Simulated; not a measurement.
# Hf5Br: a trial structure relaxed

Aim: relax a trial structure of Hf5Br and see where it ends.

Computed with an electronic-structure code (DFT PBE, scalar-relativistic, plane waves, PAW, unless a step's input says otherwise).

### 1 The system as given

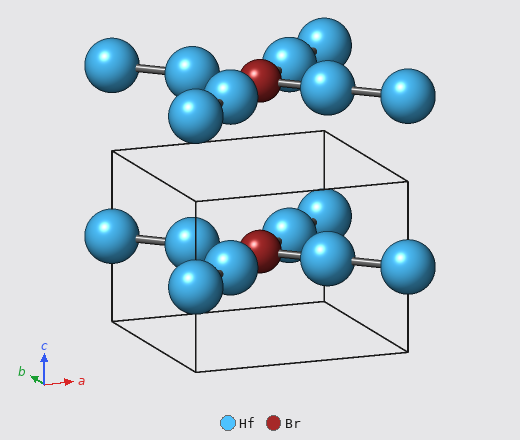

Start, viewed slightly off an axis; hafnium blue, bromine red. 1×1×2 cells are drawn. Atoms on the faces are drawn again on the opposite ones.

As a file:

```
CELL_PARAMETERS angstrom
5.55227 0.00000 0.00000
0.00000 5.55227 0.00000
0.00000 0.00000 4.28099
ATOMIC_POSITIONS crystal
Hf 0.27105 0.27105 0.50000
Hf 0.72895 0.72895 0.50000
Hf 0.72895 0.27105 0.50000
Hf 0.27105 0.72895 0.50000
Hf 0.00000 0.00000 0.50000
Br 0.50000 0.50000 0.50000
```

The cell is invented: random cell by space group and Wyckoff sites (P4/mmm, No. 123). Its size is a rough estimate.

### 2 The guess as it stands, on a coarse mesh

File input.yaml:

```yaml
crystal:
  lattice:
    - [5.55227246, 0.0, 0.0]
    - [0.0, 5.55227246, 0.0]
    - [0.0, 0.0, 4.28098954]
  atoms:
    - { symbol: Hf, position: [0.2710467, 0.2710467, 0.5] }
    - { symbol: Hf, position: [0.7289533, 0.7289533, 0.5] }
    - { symbol: Hf, position: [0.7289533, 0.2710467, 0.5] }
    - { symbol: Hf, position: [0.2710467, 0.7289533, 0.5] }
    - { symbol: Hf, position: [0.0, 0.0, 0.5] }
    - { symbol: Br, position: [0.5, 0.5, 0.5] }
basis:
  ecutwfc: 420
kpoints:
  mp_grid: { grid: [4, 4, 4] }
hamiltonian:
  xc: pbe
scf:
  occupations: { method: gaussian, width: 0.1 }
  lower_state_search: "off"
output:
  forces: true
  stress: true
  eigenvalues: true
```

Command:

```console
$ dft run input.yaml --threads 1 --pin off --max-ram 2560MiB --backend cpu --events-out ev --progress --plain --runs-dir out
```

The program printed, shortened:

```text
[...]
SCF converged after 9 iterations
Free energy (F): -81336.784274 eV
[...]
E sigma→0 (E₀):  -81336.779549 eV
Entropy (-TS):   -0.009450 eV (-1.575 meV/atom)
Fermi energy:    17.350426 eV
[...]
--- Forces (eV/Å), atoms counted from 1 ---
  atom   1  Hf   -20.89823460   -20.89823460     0.00000000
  atom   2  Hf    20.89823460    20.89823460     0.00000000
  atom   3  Hf    20.89823460   -20.89823460     0.00000000
  atom   4  Hf   -20.89823460    20.89823460     0.00000000
  atom   5  Hf    -0.00000000    -0.00000000     0.00000000
  atom   6  Br     0.00000000     0.00000000     0.00000000
[...]
--- Stress (GPa, compression-positive) ---
      208.703440       0.000000       0.000000
        0.000000     208.703440       0.000000
        0.000000       0.000000     -10.454712
  P = ⅓ Tr σ = 135.6507 GPa (1356.507 kbar)
--- Band table (eV; the first three rows and the last of 18) ---
[...]
```

It took 18 s on 1 thread of Arm Neoverse V1, shared host; peak memory 0.46 GiB.

From the probe: pressure 135.7 GPa, largest force 29.55 eV/Å, gap on this mesh none (metal). A guess like this is first relaxed loosely on the coarse mesh.

### 3 A loose first relaxation

Changes to input.yaml since step 2:

```diff
@@ -25 +25,6 @@
   eigenvalues: true
+relax:
+  adjacent_minimum: "off"
+  f_tol: 0.04
+  max_steps: 70
+  cell: { stress_tol: 0.4 }
```

Command:

```console
$ dft run input.yaml --threads 1 --pin off --max-ram 2560MiB --backend cpu --events-out ev --progress --plain --runs-dir out
```

The program printed:

```text
Warning: RAYON_NUM_THREADS=1 ignored (pool sized by the plan → 1); use --threads N
Engine: dft, aarch64-unknown-linux-gnu
Pseudopotentials: kind: paw
Pseudopotential: Hf, paw, valence charge 26, recommended cutoff 420 eV (normal), Hf.paw
Pseudopotential: Br, paw, valence charge 7, recommended cutoff 420 eV (normal), Br.paw
Functional definition: PBE
  parameter kappa = 0.804
  parameter beta = 0.06672455060314922
  exchange = pbe_x(kappa = kappa, mu = beta*pi^2/3)
  correlation = pbe_c(beta = beta)
Crystal: 6 atoms, lattice volume = 131.973 Å³
Basis set: ecut = 420 eV, 2547 PW (Γ), exchange–correlation on 80×80×60 points (8 copies of the dense FFT grid, shifted against one another)
Bands: 83, of which v1, the nominal top of the filled ones, is band 69 counted from 1 (68 counted from 0)
Symmetry: 16 space group operations
Space group: P4/mmm (ITA 123), of the structure as read, at distance tolerance 5.1e-5 Å
k-points: 18 of 64
Non-local potential: Hf, projectors of the file, l = 0: 3, l = 1: 2, l = 2: 2, l = 3: 3
Non-local potential: Br, projectors of the file, l = 0: 2, l = 1: 2, l = 2: 2
PAW form: soft (Blöchl's): semilocal exchange-correlation on the pseudo side does not see the compensation charge
PAW one-centre angular grid: Hf, 590 points (default); XC on 64 Gauss nodes
PAW one-centre angular grid: Br, 110 points (default); XC on 64 Gauss nodes
Initial density: superposition of atomic densities (neutral atoms: chi_scale 0, normalization atom), corrected by the library's trained network
Initial wavefunctions: pseudopotential atomic-orbital guess
Functional: x = pbe(κ = 0.804, μ = 0.2195149727645171), c = pbe(β = 0.06672455060314922)
SCF iter   1: F=—  HF=-81337.718902 eV  |F-HF|=—  |Δ(HF+E_count)|=         —  Δρ=3.48e-2  dr2=3.96e0  ethr=1.77e-3  ⟨swp⟩=6.2  Hψ=6906  notcnv=0  defer=6
preconditioner: auto → LDOS  [metal: Δε(μ)=0.082 eV  Ē_g=18.106 eV  σ=0.100 eV  W_gap=0.44  n_scr=46 (ndim 8)  ℏωp=36.4 eV  f_vac=0.110  D(μ)=1.98/eV (n_scr^D=10)  β→1.0]
SCF iter   2: F=—  HF=-81337.459901 eV  |F-HF|=—  |Δ(HF+E_count)|=   2.59e-1  Δρ=2.70e-2  dr2=3.28e0  ethr=1.77e-3  ⟨swp⟩=3.8  Hψ=3161  notcnv=0  defer=134
SCF iter   3: F=—  HF=-81336.799333 eV  |F-HF|=—  |Δ(HF+E_count)|=   6.61e-1  Δρ=5.26e-3  dr2=6.49e-2  ethr=1.77e-3  ⟨swp⟩=3.2  Hψ=2836  notcnv=0  defer=130
SCF iter   4: F=—  HF=-81336.785319 eV  |F-HF|=—  |Δ(HF+E_count)|=   1.40e-2  Δρ=1.49e-3  dr2=2.98e-3  ethr=4.74e-5  ⟨swp⟩=2.1  Hψ=2856  notcnv=0  defer=133
SCF iter   5: F=—  HF=-81336.784473 eV  |F-HF|=—  |Δ(HF+E_count)|=   8.45e-4  Δρ=6.91e-4  dr2=8.90e-4  ethr=2.17e-6  ⟨swp⟩=2.3  Hψ=2676  notcnv=0  defer=133
SCF iter   6: F=—  HF=-81336.784164 eV  |F-HF|=—  |Δ(HF+E_count)|=   3.09e-4  Δρ=1.95e-4  dr2=3.69e-5  ethr=6.50e-7  ⟨swp⟩=2.0  Hψ=2512  notcnv=0  defer=133
SCF iter   7: F=—  HF=-81336.784272 eV  |F-HF|=—  |Δ(HF+E_count)|=   1.08e-4  Δρ=6.42e-5  dr2=7.87e-6  ethr=2.69e-8  ⟨swp⟩=2.1  Hψ=2600  notcnv=0  defer=133
SCF iter   8: F=—  HF=-81336.784274 eV  |F-HF|=—  |Δ(HF+E_count)|=   1.66e-6  Δρ=1.91e-5  dr2=4.34e-7  ethr=5.75e-9  ⟨swp⟩=2.0  Hψ=2601  notcnv=0  defer=133
SCF iter   9: F=-81336.784274 eV  HF=-81336.784274 eV  |F-HF|=2.86e-8  |Δ(HF+E_count)|=   6.25e-8  Δρ=6.40e-6  dr2=3.21e-8  ethr=7.30e-11  ⟨swp⟩=14.4  Hψ=9378  notcnv=0
SCF 1 converged in 9 iterations: F = -81336.784274 eV  dr2 = 3.21e-8
relax step   1: F+E_penalty+E_count = -81336.78427380 eV  Δ(F+E_penalty+E_count) = +0.000e0 eV  max|allowed force component| = 2.090e1 eV/Å  Δτ_max = 0.0000 Å  P = +135.651 GPa  Ω = 131.973 Å³  (9 SCF iters, dr2 threshold 1.00e-7 eV, accepted)
[... from here on, the SCF cycles and remarks between the steps are left out ...]
relax step   2: F+E_penalty+E_count = -81358.28104844 eV  Δ(F+E_penalty+E_count) = -2.150e1 eV  max|allowed force component| = 1.667e0 eV/Å  Δτ_max = 0.1535 Å  P = +71.646 GPa  Ω = 144.684 Å³  energy of the carried Pulay correction = -3.185e-2 eV  (9 SCF iters, dr2 threshold 6.00e-7 eV, accepted)
relax step   3: F+E_penalty+E_count = -81366.07740034 eV  Δ(F+E_penalty+E_count) = -7.796e0 eV  max|allowed force component| = 1.501e0 eV/Å  Δτ_max = 0.0095 Å  P = +45.229 GPa  Ω = 157.055 Å³  energy of the carried Pulay correction = -6.018e-2 eV  (9 SCF iters, dr2 threshold 6.00e-7 eV, accepted)
relax step   4: F+E_penalty+E_count = -81371.55440995 eV  Δ(F+E_penalty+E_count) = -5.477e0 eV  max|allowed force component| = 6.361e-1 eV/Å  Δτ_max = 0.0053 Å  P = +26.776 GPa  Ω = 167.738 Å³  energy of the carried Pulay correction = -8.278e-2 eV  (9 SCF iters, dr2 threshold 6.00e-7 eV, accepted)
relax step   5: F+E_penalty+E_count = -81375.22149662 eV  Δ(F+E_penalty+E_count) = -3.667e0 eV  max|allowed force component| = 1.836e-1 eV/Å  Δτ_max = 0.0032 Å  P = +13.718 GPa  Ω = 175.672 Å³  energy of the carried Pulay correction = -9.857e-2 eV  (9 SCF iters, dr2 threshold 6.00e-7 eV, accepted)
relax step   6: F+E_penalty+E_count = -81377.47124893 eV  Δ(F+E_penalty+E_count) = -2.250e0 eV  max|allowed force component| = 2.378e-1 eV/Å  Δτ_max = 0.0010 Å  P = +6.213 GPa  Ω = 177.156 Å³  energy of the carried Pulay correction = -1.014e-1 eV  (8 SCF iters, dr2 threshold 6.00e-7 eV, accepted)
relax step   7: F+E_penalty+E_count = -81379.03423903 eV  Δ(F+E_penalty+E_count) = -1.563e0 eV  max|allowed force component| = 2.787e-1 eV/Å  Δτ_max = 0.0051 Å  P = +2.178 GPa  Ω = 173.847 Å³  energy of the carried Pulay correction = -9.501e-2 eV  (8 SCF iters, dr2 threshold 6.00e-7 eV, accepted)
relax step   8: F+E_penalty+E_count = -81380.14715148 eV  Δ(F+E_penalty+E_count) = -1.113e0 eV  max|allowed force component| = 8.827e-2 eV/Å  Δτ_max = 0.0098 Å  P = +0.451 GPa  Ω = 167.341 Å³  energy of the carried Pulay correction = -8.197e-2 eV  (8 SCF iters, dr2 threshold 6.00e-7 eV, accepted)
relax step   9: F+E_penalty+E_count = -81380.80110904 eV  Δ(F+E_penalty+E_count) = -6.540e-1 eV  max|allowed force component| = 4.764e-2 eV/Å  Δτ_max = 0.0061 Å  P = +0.725 GPa  Ω = 159.771 Å³  energy of the carried Pulay correction = -6.608e-2 eV  (8 SCF iters, dr2 threshold 6.00e-7 eV, accepted)
relax step  10: F+E_penalty+E_count = -81380.91012662 eV  Δ(F+E_penalty+E_count) = -1.090e-1 eV  max|allowed force component| = 1.088e-1 eV/Å  Δτ_max = 0.0066 Å  P = +2.026 GPa  Ω = 152.600 Å³  energy of the carried Pulay correction = -5.026e-2 eV  (8 SCF iters, dr2 threshold 6.00e-7 eV, accepted)
relax step  11: F+E_penalty+E_count = -81380.95409575 eV  Δ(F+E_penalty+E_count) = -4.397e-2 eV  max|allowed force component| = 5.187e-2 eV/Å  Δτ_max = 0.0016 Å  P = -0.833 GPa  Ω = 157.619 Å³  energy of the carried Pulay correction = -6.141e-2 eV  (8 SCF iters, dr2 threshold 6.00e-7 eV, accepted)
relax step  12: F+E_penalty+E_count = -81380.95941360 eV  Δ(F+E_penalty+E_count) = -5.318e-3 eV  max|allowed force component| = 1.759e-2 eV/Å  Δτ_max = 0.0018 Å  P = -0.074 GPa  Ω = 156.784 Å³  energy of the carried Pulay correction = -5.958e-2 eV  (6 SCF iters, dr2 threshold 6.00e-7 eV, accepted)
relax step  13: F+E_penalty+E_count = -81381.88213021 eV  Δ(F+E_penalty+E_count) = -9.227e-1 eV  max|allowed force component| = 4.286e-2 eV/Å  Δτ_max = 0.0000 Å  P = +6.649 GPa  Ω = 156.784 Å³  stress off target by 9.87e0 GPa  SCF on the basis re-selected at this cell (its energy is not comparable with the rows above)  (9 SCF iters)
relax step  14: F+E_penalty+E_count = -81382.28716820 eV  Δ(F+E_penalty+E_count) = -4.050e-1 eV  max|allowed force component| = 1.989e-1 eV/Å  Δτ_max = 0.0353 Å  P = +1.363 GPa  Ω = 167.912 Å³  energy of the carried Pulay correction = -2.900e-3 eV  (11 SCF iters, dr2 threshold 6.00e-7 eV, accepted)
relax step  15: F+E_penalty+E_count = -81382.32855862 eV  Δ(F+E_penalty+E_count) = -4.139e-2 eV  max|allowed force component| = 2.618e-2 eV/Å  Δτ_max = 0.0043 Å  P = -0.345 GPa  Ω = 172.322 Å³  energy of the carried Pulay correction = -4.196e-3 eV  (8 SCF iters, dr2 threshold 6.00e-7 eV, accepted)
relax step  16: F+E_penalty+E_count = -81382.33035447 eV  Δ(F+E_penalty+E_count) = -1.796e-3 eV  max|allowed force component| = 8.421e-3 eV/Å  Δτ_max = 0.0048 Å  P = +0.148 GPa  Ω = 170.811 Å³  energy of the carried Pulay correction = -3.786e-3 eV  (8 SCF iters, dr2 threshold 6.00e-7 eV, accepted)
relax step  17: F+E_penalty+E_count = -81382.33318488 eV  Δ(F+E_penalty+E_count) = -2.830e-3 eV  max|allowed force component| = 8.431e-3 eV/Å  Δτ_max = 0.0000 Å  P = +0.132 GPa  Ω = 170.811 Å³  stress off target by 1.50e-1 GPa  SCF on the basis re-selected at this cell (its energy is not comparable with the rows above)  (5 SCF iters)
basis re-selected at this cell: Δ(F+E_penalty+E_count) = -2.830e-3 eV, ΔP = -0.016 GPa vs the last step (what re-selecting the basis moved, of the pressure what is left beyond the Pulay correction that the steps carried, after the strain that the cell walked since its last selection, with what the two solves' SCF thresholds leave and, on support functions, any second-order correction that the steps lacked; it is no measure of the basis error at this ecutwfc). The dense FFT grid was sized anew with the basis: this SCF ran on 54×54×20 points, the steps before it on 50×50×24, so part of this shift can come from that change (see relax.cell in the input reference). This SCF's stress stands 1.50e-1 GPa from its target on what of the cell is left free (relax.cell.stress_tol is 4.00e-1 GPa) and its largest allowed force component is 8.43e-3 eV/Å (relax.f_tol is 4.00e-2 eV/Å): within both
SCF converged after 5 iterations
Free energy (F): -81382.333185 eV
Harris-Foulkes:  -81382.333185 eV  (|F-HF|=1.62e-9)
Internal energy: -81382.289475 eV  (E = F + TS)
E sigma→0 (E₀):  -81382.311330 eV
Entropy (-TS):   -0.043710 eV (-7.285 meV/atom)
Fermi energy:    13.413392 eV
--- Per-component energies (eV) ---
  E_band       = -670.755665
  E_kinetic    = 2254.723745
  E_local      = -33313.374003  (includes V_loc(G=0)·N_el)
  E_nonlocal   = -6151.843033
  E_hartree    = 15432.846137
  E_xc         = -1760.221557
  E_vxc        = -1428.425612  (∫ρ·V_xc dr)
  E_paw        = -36883.754056  (= ΣΔE_a)
  E_vpaw       = 7102.467852  (= ΣTr[D̂ρ^β])
  E_aug_tail   = -0.000006  (compensation charges beyond the density's cutoff)
  E_ewald      = -20960.666703
  E_smearing   = -0.043710  (= −TS)
  E_closure    = 0.000000  (closes the sum)
  Σ components = -81382.333185   (vs F -81382.333185, Δ=0.00e0)
--- Forces (eV/Å), atoms counted from 1 ---
  atom   1  Hf     0.00843111     0.00843111    -0.00000000
  atom   2  Hf    -0.00843111    -0.00843111     0.00000000
  atom   3  Hf    -0.00843111     0.00843111     0.00000000
  atom   4  Hf     0.00843111    -0.00843111    -0.00000000
  atom   5  Hf     0.00000000     0.00000000     0.00000000
  atom   6  Br    -0.00000000    -0.00000000    -0.00000000
  max |Σ_I F_I| component: 6.94e-18 eV/Å
--- Stress (GPa, compression-positive) ---
        0.122911       0.000000       0.000000
        0.000000       0.122911      -0.000000
        0.000000      -0.000000       0.150149
  P = ⅓ Tr σ = 0.1320 GPa (1.320 kbar)
--- Band table (eV; the first three rows and the last of 18) ---
  k-point 0: bands = ["-49.1582", "-49.1546", "-49.1546", "-49.1526", "-47.6824", "-18.0101", "-18.0101", "-17.9294", "-17.8945", "-17.8404", "-17.8404", "-17.8174", "-17.8078", "-17.3886", "-17.3808", "-17.3808", "-17.3764", "-16.3012", "-16.3012", "-16.1096", "-4.8522", "0.8321", "0.8341", "0.8341", "0.8361", "0.8711", "0.8724", "0.8724", "0.8735", "0.8763", "0.8806", "0.8806", "0.8862", "0.8920", "0.8920", "0.8939", "0.9025", "0.9036", "0.9044", "0.9044", "0.9052", "0.9052", "0.9080", "0.9121", "0.9126", "0.9425", "0.9460", "0.9460", "0.9479", "2.2766", "2.2766", "2.3287", "2.3332", "2.3352", "2.3645", "2.3645", "5.8703", "5.8703", "8.1761", "10.6410", "10.6410", "10.8829", "11.0071", "11.0770", "11.3428", "12.1402", "12.3027", "12.6416", "13.1311", "13.1311", "13.3611", "14.3190", "14.3190", "16.1416", "16.1416", "16.5259", "16.5259", "16.6286", "16.7487", "16.8507", "17.0953", "17.2325", "17.5010"]
[... 3 lines left out ...]
--- Relaxed structure (15 steps of the walk, 15 accepted, 2 SCFs on fresh bases) ---
  F+E_penalty+E_count = -81382.33318488 eV   max|allowed force component| = 8.431e-3 eV/Å   (the final SCF, on the basis selected at the relaxed cell)
  cell:  # Å, volume = 170.8114 Å³
    - [7.5719245637185635, -9.451379471390728e-33, 0.0]
    - [-9.451379471390728e-33, 7.5719245637185635, 0.0]
    - [0.0, 0.0, 2.9792320054393877]
  atoms:
    - { symbol: Hf, position: [0.2587836483119658, 0.2587836483119658, 0.5] }
    - { symbol: Hf, position: [0.741216351688034, 0.741216351688034, 0.5] }
    - { symbol: Hf, position: [0.741216351688034, 0.2587836483119658, 0.5] }
    - { symbol: Hf, position: [0.2587836483119658, 0.741216351688034, 0.5] }
    - { symbol: Hf, position: [-1.2367213260054705e-18, -1.2757756836688019e-18, 0.5] }
    - { symbol: Br, position: [0.49999999999999994, 0.49999999999999994, 0.5] }
```

Wall time 6.3 min (1 thread of Arm Neoverse V1, shared host); peak memory 0.52 GiB.

The steps of the relaxation:

```csv
step,E - E(step 1) (eV/cell),largest force component (eV/Å),pressure (GPa),volume (Å³)
1,0.0000,20.8982,135.65,131.97
2,-21.4968,1.6674,71.65,144.68
3,-29.2931,1.5012,45.23,157.05
4,-34.7701,0.6361,26.78,167.74
5,-38.4372,0.1836,13.72,175.67
6,-40.6870,0.2378,6.21,177.16
7,-42.2500,0.2787,2.18,173.85
8,-43.3629,0.0883,0.45,167.34
9,-44.0168,0.0476,0.72,159.77
10,-44.1259,0.1088,2.03,152.60
11,-44.1698,0.0519,-0.83,157.62
12,-44.1751,0.0176,-0.07,156.78
13,-45.0979,0.0429,6.65,156.78
14,-45.5029,0.1989,1.36,167.91
15,-45.5443,0.0262,-0.35,172.32
16,-45.5461,0.0084,0.15,170.81
17,-45.5489,0.0084,0.13,170.81
```

Step 1 is the start. Steps 13, 17 each repeat the geometry before them on a plane-wave basis chosen anew, so the energy can jump there without any move.

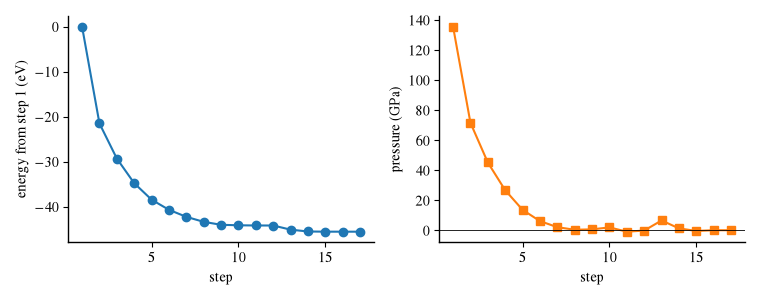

Energy and pressure along the relaxation.

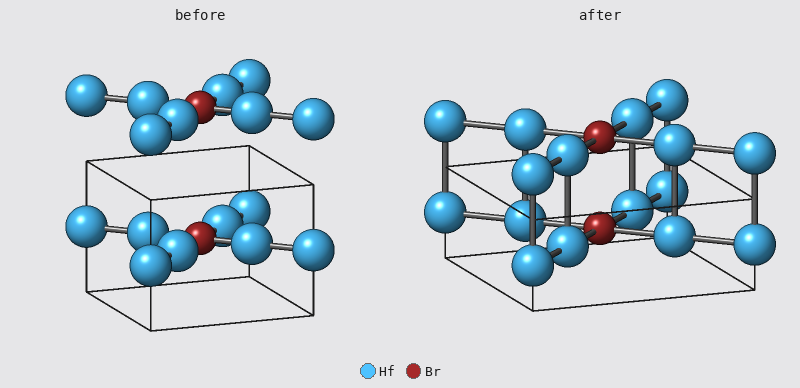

The structure before (left) and after (right) the relaxation, drawn at the same scale.

|  | before | after | change |
| --- | --- | --- | --- |
| a (Å) | 5.552 | 7.572 | +36.4 % |
| b (Å) | 5.552 | 7.572 | +36.4 % |
| c (Å) | 4.281 | 2.979 | -30.4 % |
| volume (Å³/atom) | 22.00 | 28.47 | +29.4 % |
| shortest distance (Å) | 1.798 | 2.583 | +43.7 % |
| space group (0.01 Å) | P4/mmm | P4/mmm | same |

Forces and stress were held to the start's 16 operations: a distortion of lower symmetry was not tested.

### 4 Another rough relaxation

The end of the coarse run is made exact in the group found at a tolerance of 0.06 Å and reduced to its primitive cell.

File input.yaml:

```yaml
crystal:
  lattice:
    - [7.5719245637, 0.0, 0.0]
    - [0.0, 7.5719245637, 0.0]
    - [0.0, 0.0, 2.9792320054]
  atoms:
    - { symbol: Hf, position: [0.2587836483, 0.2587836483, 0.5] }
    - { symbol: Hf, position: [0.7412163517, 0.7412163517, 0.5] }
    - { symbol: Hf, position: [0.7412163517, 0.2587836483, 0.5] }
    - { symbol: Hf, position: [0.2587836483, 0.7412163517, 0.5] }
    - { symbol: Hf, position: [0.0, 0.0, 0.5] }
    - { symbol: Br, position: [0.5, 0.5, 0.5] }
basis:
  ecutwfc: 420
kpoints:
  mp_grid: { grid: [2, 2, 6] }
hamiltonian:
  xc: pbe
scf:
  occupations: { method: gaussian, width: 0.1 }
  lower_state_search: "off"
output:
  forces: true
  stress: true
  eigenvalues: true
relax:
  adjacent_minimum: "off"
  f_tol: 0.04
  max_steps: 70
  cell: { stress_tol: 0.4 }
```

Command:

```console
$ dft run input.yaml --threads 1 --pin off --max-ram 2560MiB --backend cpu --events-out ev --progress --plain --runs-dir out
```

The program printed, shortened:

```text
[...]
relax step   5: F+E_penalty+E_count = -81382.44833866 eV  Δ(F+E_penalty+E_count) = +1.252e-4 eV  max|allowed force component| = 4.128e-3 eV/Å  Δτ_max = 0.0000 Å  P = +0.034 GPa  Ω = 169.920 Å³  stress off target by 1.34e-1 GPa  SCF on the basis re-selected at this cell (its energy is not [...]
SCF converged after 5 iterations
Free energy (F): -81382.448339 eV
[...]
E sigma→0 (E₀):  -81382.420749 eV
[...]
    - [5.256594373595179e-34, 7.52884861623984, 0.0]
    - [0.0, 0.0, 2.997688593985444]
  atoms:
    - { symbol: Hf, position: [0.2563866761165319, 0.2563866761165319, 0.5] }
    - { symbol: Hf, position: [0.7436133238834681, 0.7436133238834681, 0.5] }
    - { symbol: Hf, position: [0.7436133238834681, 0.2563866761165319, 0.5] }
    - { symbol: Hf, position: [0.2563866761165319, 0.7436133238834681, 0.5] }
    - { symbol: Hf, position: [2.290994134163901e-19, -1.097768022620188e-19, 0.5] }
    - { symbol: Br, position: [0.5, 0.5, 0.5] }
```

Wall time 81 s (1 thread of Arm Neoverse V1, shared host); peak memory 0.49 GiB.

(Part 1 of 3 ends here.)
